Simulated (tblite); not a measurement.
# Saddle-point search, with input and output: C5H10O2Si

- system: C5H10O2Si, SMILES C=CC[SiH]1OCCO1
- method: GFN2-xTB saddle search (eigenvector following) and harmonic vibrations, gas phase (tblite 0.8.0)

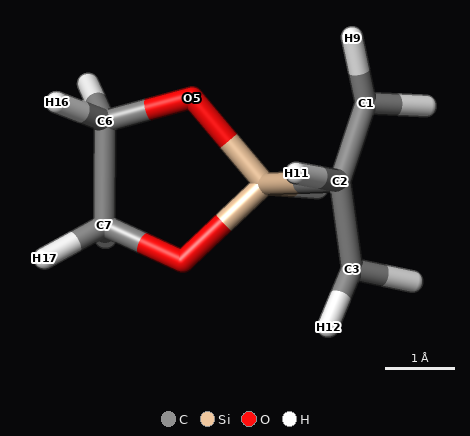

*The starting structure (stick view, seen at a tilt; atoms are numbered from 1 in the order of the input).*

## Input
```
{"job": {"xc": "GFN2-xTB", "basis": "xTB", "kind": "saddle"}, "charge": 0, "multiplicity": 1}
C      2.129076    -0.547228     0.531249
C      1.740037    -0.626267    -0.807749
C      1.525513     0.530047    -1.582391
Si     0.244927     0.383786     0.116120
O     -0.515483    -0.655098     1.156662
C     -1.899862    -0.556510     1.113525
C     -2.263536     0.448126    -0.011176
O     -1.128530     0.649364    -0.779172
H      2.230430    -1.458826     1.092281
H      2.791116     0.245243     0.830656
H      1.372971    -1.572241    -1.180871
H      1.179344     0.417518    -2.594477
H      2.173629     1.372780    -1.420401
H      0.644255     1.632769     0.742780
H     -2.268341    -0.198212     2.078510
H     -2.319497    -1.547945     0.916680
H     -3.076009     0.081361    -0.641688
H     -2.560041     1.401333     0.439459
```

The first line tells a small driver script what to run in tblite; the rest is the geometry in Å.

Launch command:
```bash
OMP_NUM_THREADS=1 python <driver script> task.json out
```

## Log
```
step      E/eV     max force
  0    -698.45313   0.2330
  1    -698.45200   0.0599
  2    -698.45291   0.0791
  3    -698.45355   0.0139
  4    -698.45313   0.1258
  5    -698.45380   0.0295
  6    -698.45400   0.0136
  7    -698.45403   0.0354
  8    -698.45406   0.0033
lowest wavenumbers (cm-1): -335.7 38.3 102.3 134.2 202.1 272.3
```

## Trajectory as extended XYZ (Å, eV, eV/Å), 9 frames, from step=0 to step=8
```
18
Properties=species:S:1:pos:R:3:forces:R:3 step=0 energy=-698.45313
C     2.1291   -0.5472    0.5312    0.1690  -0.0920   0.0440
C     1.7400   -0.6263   -0.8077   -0.0110   0.0050  -0.0010
C     1.5255    0.5300   -1.5824   -0.1230  -0.0080   0.1670
Si    0.2449    0.3838    0.1161   -0.0620   0.0940  -0.2040
O    -0.5155   -0.6551    1.1567    0.0020   0.0150   0.0020
C    -1.8999   -0.5565    1.1135    0.0020   0.0080  -0.0010
C    -2.2635    0.4481   -0.0112   -0.0070  -0.0030   0.0170
O    -1.1285    0.6494   -0.7792   -0.0070   0.0060   0.0220
H     2.2304   -1.4588    1.0923    0.0180  -0.0060  -0.0010
H     2.7911    0.2452    0.8307    0.0070  -0.0070  -0.0170
H     1.3730   -1.5722   -1.1809    0.0080  -0.0020  -0.0120
H     1.1793    0.4175   -2.5945    0.0020  -0.0190   0.0090
H     2.1736    1.3728   -1.4204   -0.0100   0.0100   0.0100
H     0.6443    1.6328    0.7428   -0.0080  -0.0040   0.0020
H    -2.2683   -0.1982    2.0785   -0.0120  -0.0010  -0.0170
H    -2.3195   -1.5479    0.9167    0.0070   0.0160  -0.0040
H    -3.0760    0.0814   -0.6417    0.0160  -0.0070   0.0030
H    -2.5600    1.4013    0.4395    0.0080  -0.0040  -0.0190
18
Properties=species:S:1:pos:R:3:forces:R:3 step=1 energy=-698.45200
C     2.1213   -0.5734    0.5175    0.0050  -0.0040  -0.0050
C     1.7278   -0.6142   -0.8309    0.0110   0.0050  -0.0030
C     1.5338    0.5570   -1.5739    0.0050  -0.0070   0.0010
Si    0.2541    0.3731    0.1467   -0.0210  -0.0050   0.0100
O    -0.5227   -0.6186    1.2228   -0.0130   0.0330  -0.0330
C    -1.9060   -0.5302    1.1475   -0.0200   0.0190  -0.0020
C    -2.2560    0.4166   -0.0325   -0.0100   0.0000   0.0230
O    -1.1040    0.6003   -0.7808    0.0050  -0.0070   0.0360
H     2.2247   -1.5035    1.0484   -0.0030   0.0140  -0.0120
H     2.8091    0.1963    0.8211   -0.0120  -0.0140  -0.0080
H     1.3533   -1.5472   -1.2299    0.0050   0.0140   0.0040
H     1.1813    0.4756   -2.5869    0.0050   0.0030   0.0160
H     2.1736    1.3997   -1.3808   -0.0090  -0.0130   0.0000
H     0.6477    1.6388    0.7425   -0.0040  -0.0080  -0.0020
H    -2.2991   -0.1289    2.0867    0.0140  -0.0130  -0.0400
H    -2.3148   -1.5333    0.9880    0.0010   0.0280   0.0080
H    -3.0441    0.0051   -0.6680    0.0260   0.0080   0.0300
H    -2.5800    1.3869    0.3625    0.0160  -0.0530  -0.0230
18
Properties=species:S:1:pos:R:3:forces:R:3 step=2 energy=-698.45291
C     2.1207   -0.5925    0.5070   -0.0130  -0.0070  -0.0210
C     1.7296   -0.6089   -0.8419   -0.0040   0.0160   0.0090
C     1.5369    0.5765   -1.5643    0.0030  -0.0150   0.0100
Si    0.2546    0.3702    0.1464    0.0150  -0.0100  -0.0120
O    -0.5233   -0.6189    1.2218    0.0040  -0.0160   0.0200
C    -1.9045   -0.5112    1.1646   -0.0540  -0.0040  -0.0010
C    -2.2592    0.3970   -0.0461   -0.0460  -0.0030   0.0160
O    -1.1013    0.5933   -0.7811   -0.0220   0.0080  -0.0040
H     2.2179   -1.5310    1.0237   -0.0010   0.0110  -0.0080
H     2.8066    0.1715    0.8268    0.0020  -0.0030  -0.0010
H     1.3540   -1.5340   -1.2581    0.0040   0.0150   0.0060
H     1.1889    0.5120   -2.5801    0.0040   0.0010   0.0130
H     2.1802    1.4129   -1.3567   -0.0040  -0.0090  -0.0020
H     0.6499    1.6272    0.7571    0.0050   0.0090   0.0040
H    -2.2742   -0.0653    2.0941    0.0150  -0.0200  -0.0560
H    -2.3339   -1.5137    1.0546    0.0200   0.0720   0.0030
H    -3.0253   -0.0534   -0.6847    0.0510   0.0270   0.0510
H    -2.6177    1.3682    0.3168    0.0210  -0.0720  -0.0250
18
Properties=species:S:1:pos:R:3:forces:R:3 step=3 energy=-698.45355
C     2.1202   -0.5982    0.5036    0.0000  -0.0010  -0.0050
C     1.7288   -0.6067   -0.8443    0.0000   0.0010   0.0030
C     1.5374    0.5828   -1.5604    0.0000  -0.0030   0.0020
Si    0.2543    0.3694    0.1452   -0.0020   0.0000   0.0000
O    -0.5226   -0.6162    1.2259   -0.0030   0.0010  -0.0060
C    -1.9041   -0.5053    1.1690   -0.0030   0.0040   0.0000
C    -2.2594    0.3899   -0.0490   -0.0020   0.0000   0.0090
O    -1.1016    0.5871   -0.7839    0.0040   0.0000   0.0050
H     2.2147   -1.5390    1.0160    0.0000   0.0020  -0.0020
H     2.8065    0.1633    0.8284   -0.0020  -0.0020  -0.0010
H     1.3518   -1.5286   -1.2654    0.0010   0.0030   0.0010
H     1.1910    0.5234   -2.5767    0.0010   0.0000   0.0030
H     2.1835    1.4159   -1.3492   -0.0010  -0.0020  -0.0010
H     0.6505    1.6257    0.7583    0.0000  -0.0010   0.0000
H    -2.2709   -0.0490    2.0927    0.0040  -0.0030  -0.0130
H    -2.3361   -1.5053    1.0694    0.0010   0.0050   0.0030
H    -3.0205   -0.0694   -0.6836    0.0050   0.0000   0.0040
H    -2.6233    1.3600    0.3041   -0.0030  -0.0040  -0.0040
18
Properties=species:S:1:pos:R:3:forces:R:3 step=4 energy=-698.45313
C     2.1204   -0.6145    0.4934    0.0050   0.0020   0.0090
C     1.7260   -0.6018   -0.8530   -0.0010   0.0020  -0.0040
C     1.5392    0.5989   -1.5513   -0.0010   0.0000  -0.0070
Si    0.2586    0.3696    0.1522    0.0190   0.0090   0.0000
O    -0.5226   -0.6264    1.2180   -0.0360  -0.0260   0.0450
C    -1.9017   -0.4867    1.1820   -0.0430  -0.0260   0.0250
C    -2.2629    0.3715   -0.0629   -0.0620   0.0180  -0.0350
O    -1.0948    0.6009   -0.7739   -0.0800   0.0180  -0.0160
H     2.2110   -1.5625    0.9929   -0.0010  -0.0030   0.0000
H     2.8109    0.1391    0.8276    0.0000   0.0000   0.0000
H     1.3424   -1.5152   -1.2860   -0.0010  -0.0040  -0.0030
H     1.1899    0.5554   -2.5674    0.0010   0.0010   0.0010
H     2.1917    1.4245   -1.3313    0.0020   0.0050   0.0030
H     0.6619    1.6146    0.7835    0.0000  -0.0030  -0.0020
H    -2.2396    0.0159    2.0949    0.0250  -0.0260  -0.0490
H    -2.3601   -1.4815    1.1336    0.0370   0.0850  -0.0030
H    -2.9881   -0.1362   -0.7096    0.0820   0.0580   0.0680
H    -2.6822    1.3346    0.2575    0.0540  -0.1090  -0.0320
18
Properties=species:S:1:pos:R:3:forces:R:3 step=5 energy=-698.45380
C     2.1198   -0.6064    0.4986   -0.0010  -0.0010   0.0000
C     1.7279   -0.6039   -0.8488    0.0000  -0.0010  -0.0010
C     1.5384    0.5914   -1.5556    0.0010   0.0010   0.0010
Si    0.2551    0.3681    0.1468   -0.0020  -0.0010   0.0000
O    -0.5231   -0.6205    1.2239    0.0060   0.0000  -0.0030
C    -1.9033   -0.4959    1.1758    0.0060   0.0020  -0.0030
C    -2.2606    0.3800   -0.0556    0.0120  -0.0050   0.0080
O    -1.1000    0.5887   -0.7823    0.0150  -0.0010   0.0000
H     2.2122   -1.5509    1.0044    0.0000   0.0000   0.0000
H     2.8068    0.1518    0.8293    0.0010   0.0000   0.0010
H     1.3490   -1.5217   -1.2768    0.0000   0.0000   0.0000
H     1.1924    0.5401   -2.5725    0.0000   0.0000   0.0000
H     2.1869    1.4213   -1.3388   -0.0010  -0.0010   0.0000
H     0.6532    1.6196    0.7681    0.0000   0.0010   0.0000
H    -2.2562   -0.0170    2.0929   -0.0020   0.0030   0.0050
H    -2.3471   -1.4922    1.1007   -0.0050  -0.0100   0.0010
H    -3.0065   -0.0991   -0.6920   -0.0150  -0.0140  -0.0140
H    -2.6449    1.3465    0.2820   -0.0140   0.0250   0.0070
18
Properties=species:S:1:pos:R:3:forces:R:3 step=6 energy=-698.45400
C     2.1201   -0.6139    0.4941    0.0000   0.0000  -0.0010
C     1.7269   -0.6017   -0.8527    0.0000   0.0010   0.0000
C     1.5390    0.5988   -1.5515    0.0000  -0.0010   0.0000
Si    0.2566    0.3678    0.1495    0.0000   0.0000   0.0000
O    -0.5232   -0.6265    1.2200   -0.0050   0.0000   0.0010
C    -1.9021   -0.4873    1.1818   -0.0040  -0.0010   0.0020
C    -2.2624    0.3717   -0.0620   -0.0060   0.0010  -0.0010
O    -1.0976    0.5961   -0.7781   -0.0060   0.0000   0.0020
H     2.2106   -1.5618    0.9939    0.0000   0.0010  -0.0010
H     2.8087    0.1408    0.8295    0.0000  -0.0010   0.0000
H     1.3456   -1.5159   -1.2864    0.0000   0.0010   0.0000
H     1.1921    0.5546   -2.5684    0.0000   0.0000   0.0010
H     2.1900    1.4256   -1.3303    0.0000   0.0000   0.0000
H     0.6580    1.6140    0.7796    0.0000  -0.0010   0.0000
H    -2.2404    0.0133    2.0937    0.0040  -0.0040  -0.0090
H    -2.3588   -1.4798    1.1302    0.0040   0.0100   0.0010
H    -2.9909   -0.1300   -0.7036    0.0080   0.0050   0.0070
H    -2.6722    1.3340    0.2608    0.0050  -0.0120  -0.0040
18
Properties=species:S:1:pos:R:3:forces:R:3 step=7 energy=-698.45403
C     2.1196   -0.6259    0.4871    0.0000   0.0000  -0.0040
C     1.7259   -0.5978   -0.8591    0.0000   0.0030   0.0010
C     1.5404    0.6113   -1.5446    0.0010  -0.0040   0.0020
Si    0.2574    0.3661    0.1510    0.0010   0.0010   0.0010
O    -0.5237   -0.6309    1.2184   -0.0140  -0.0010   0.0040
C    -1.9008   -0.4739    1.1916   -0.0150  -0.0020   0.0070
C    -2.2642    0.3577   -0.0709   -0.0160   0.0010   0.0040
O    -1.0959    0.5969   -0.7766   -0.0110   0.0010   0.0030
H     2.2065   -1.5791    0.9774    0.0000   0.0030  -0.0020
H     2.8090    0.1241    0.8316   -0.0020  -0.0020  -0.0010
H     1.3422   -1.5062   -1.3029    0.0010   0.0030   0.0020
H     1.1946    0.5784   -2.5625    0.0010   0.0000   0.0040
H     2.1947    1.4332   -1.3151   -0.0020  -0.0030  -0.0010
H     0.6612    1.6059    0.7919    0.0000  -0.0020  -0.0010
H    -2.2205    0.0575    2.0939    0.0100  -0.0160  -0.0300
H    -2.3727   -1.4610    1.1734    0.0140   0.0320   0.0000
H    -2.9724   -0.1717   -0.7144    0.0200   0.0140   0.0190
H    -2.7016    1.3156    0.2299    0.0120  -0.0280  -0.0070
18
Properties=species:S:1:pos:R:3:forces:R:3 step=8 energy=-698.45406
C     2.1198   -0.6186    0.4913    0.0000   0.0000   0.0000
C     1.7265   -0.6001   -0.8552    0.0000   0.0000   0.0000
C     1.5395    0.6037   -1.5488    0.0000   0.0000   0.0000
Si    0.2569    0.3670    0.1501    0.0000   0.0000   0.0000
O    -0.5235   -0.6285    1.2192   -0.0010   0.0000   0.0000
C    -1.9016   -0.4819    1.1855   -0.0010   0.0000   0.0010
C    -2.2631    0.3661   -0.0655   -0.0010   0.0000   0.0000
O    -1.0970    0.5967   -0.7774   -0.0010   0.0000   0.0000
H     2.2090   -1.5686    0.9873    0.0000   0.0000   0.0000
H     2.8088    0.1342    0.8303    0.0000   0.0000   0.0000
H     1.3443   -1.5120   -1.2929    0.0000   0.0000   0.0000
H     1.1931    0.5640   -2.5660    0.0000   0.0000   0.0000
H     2.1917    1.4286   -1.3243    0.0000   0.0000   0.0000
H     0.6592    1.6106    0.7846    0.0000   0.0000   0.0000
H    -2.2321    0.0310    2.0933    0.0010  -0.0010  -0.0030
H    -2.3644   -1.4717    1.1473    0.0010   0.0030   0.0000
H    -2.9831   -0.1466   -0.7076    0.0020   0.0010   0.0020
H    -2.6839    1.3262    0.2486    0.0010  -0.0030  -0.0010
```

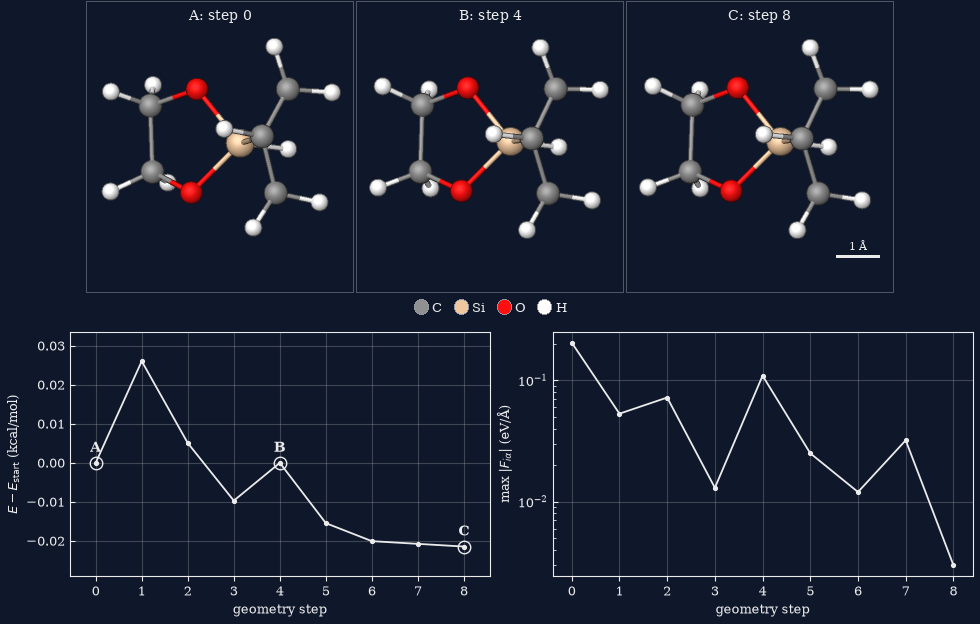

*Frames of the saddle-point search (ball-and-stick view, seen at a tilt) above the curves, on which the letters mark them (steps are counted from 0).*

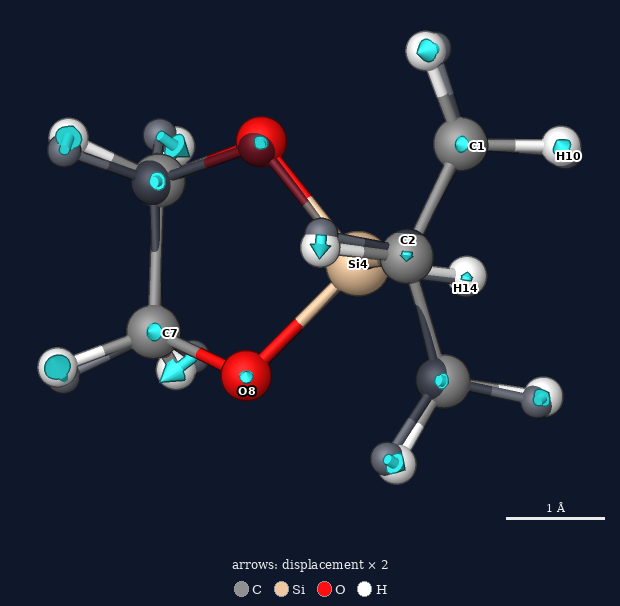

*Start (faint) and end (solid) with the displacements as teal arrows, magnified 2 times (ball-and-stick view, seen at a tilt). The two geometries are laid on each other by the best rigid fit.*

Over 8 geometry steps the energy falls by 0.02 kcal/mol. Largest force component: 0.2 eV/Å at the start, 0.003 eV/Å at the end. The atom that moves furthest after the best rigid fit is H17 (0.25 Å). By element the largest moves are H 0.25 Å, C 0.10 Å, O 0.07 Å, Si 0.04 Å. Among the contacts that change: C2–C3 1.408 → 1.402 Å, C1–C2 1.397 → 1.403 Å. Among the angles that change: C2–Si4–O8 116.4° → 112.4°, C2–Si4–O5 108.2° → 112.0°. (Atoms are counted from 1 in the order of the input.)

## Results in brief

| quantity | value |
| --- | --- |
| outcome | converged |
| total energy | −698.4541 eV |
| point group | C1 |
| hardware | 1 CPU thread, shared host |
| wall time | 6.5 s |
| peak memory | 0.2 GiB |

Hardware: one thread of Arm Neoverse V1. The machine was shared with other jobs.
